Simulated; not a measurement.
# Static equation of state of random alloy of the zinc-blende InAs-InSb line, x = 0.75 (64 atoms)

The cell holds 64 atoms: 32 In, 8 As and 24 Sb. Cell: a = 13.127 Å, b = 13.111 Å, c = 13.113 Å, α = 90.1°, β = 90.1°, γ = 90.1°. It derives from InAs and InSb. The starting structure: Zinc-blende InAs-InSb: 64 atoms, 24 of 32 As sites given to Sb at random, cell and internal coordinates interpolated linearly between the end members (Vegard's rule); not relaxed, displaced by a Gaussian of 0.02 Å. Lattice constants are starting values near those of PBE.

Calculated with an electronic-structure code: Kohn-Sham DFT, PBE, PAW (set soft_2), plane waves; cutoff 420 eV, Γ point, fermi-dirac smearing of 0.05 eV. Cell and atoms were relaxed first, to V0 = 35.263 Å³ an atom at a residual P0 = -0.008 GPa. The cell was then scaled evenly, and the atoms were relaxed at each volume.

```
volume (Å³/atom)  pressure (GPa)
          31.736           5.167
          33.147               ?
          34.205           1.249
          36.321          -1.065
          37.378          -1.938
```

Task: Fit the third-order Birch–Murnaghan equation to the rows given and interpolate to the withheld row.

Worked fit:

Take the Eulerian strain f = ½[(V0/V)^(2/3) − 1] and the normalised pressure F = (P − P0) / [3f(1 + 2f)^(5/2)]. The third-order Birch–Murnaghan equation is then the line F = B0 + (3/2)B0(B′ − 4) f, so u = f and v = F.

| u = f | v = F (GPa) |
| --- | --- |
| 0.0363830 | 39.7778 |
| 0.0102569 | 38.8331 |
| -0.00975656 | 37.9209 |
| -0.0190506 | 37.2164 |

With n = 4: mean u = 0.00445819, mean v = 38.4370, Σ(u − ū)² = 0.0018075, Σ(u − ū)(v − v̄) = 0.081132. Slope b = 0.081132 / 0.0018075 = 44.885; intercept a = v̄ − b ū = 38.237.

So B0 = a = 38.2 GPa and B′ = 4 + 2b/(3a) = 4.78. At the withheld volume f = 0.02106, F = a + b f = 39.18 GPa, and P = P0 + 3f(1 + 2f)^(5/2) F.

Prediction at 33.147: 2.736 GPa. The run gave 2.736 GPa, so the fit is low by 4.4e-4 GPa (0.016 % of the value).

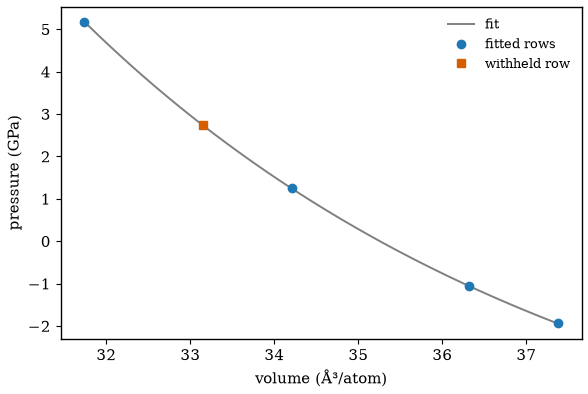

The fit, the rows that it rests on and the withheld row.

B′ = 4.8 lies in the range of 3 to 6 that is common for dense crystals. Among the rows given, the largest miss of the fit is at 31.736, by 0.012 GPa (0.17 % of the range of the table).

Limits: Static cells at zero temperature; the cell shape is held. The program notes that the SCF threshold of these relaxations is loose for the stress. Only the Γ point is sampled, in a cell whose shortest periodic width is 13 Å, which is coarse for a cell with partly filled levels.

Measured cost of this study's runs, whether or not they are used above (PBE, In4Sb3As, 64 atoms, k-mesh 1×1×1, cutoff 420 eV), all on 4 threads of Arm Neoverse N1, shared host:

| run | runs | wall time |
| --- | --- | --- |
| SCF and DOS | 1 | 88 s |
| relaxation of atoms | 5 | 1.9 to 3.2 min each |

[Logs are printed without paths, hosts, clocks, repeated set-up lines and the standing remarks that a program may print on its own settings, such as how far it seeks lower states.]

[Hosts, paths, dates, database ids (printed as entryN), source tags and the programs' standing remarks are cut or masked in the printed files.]
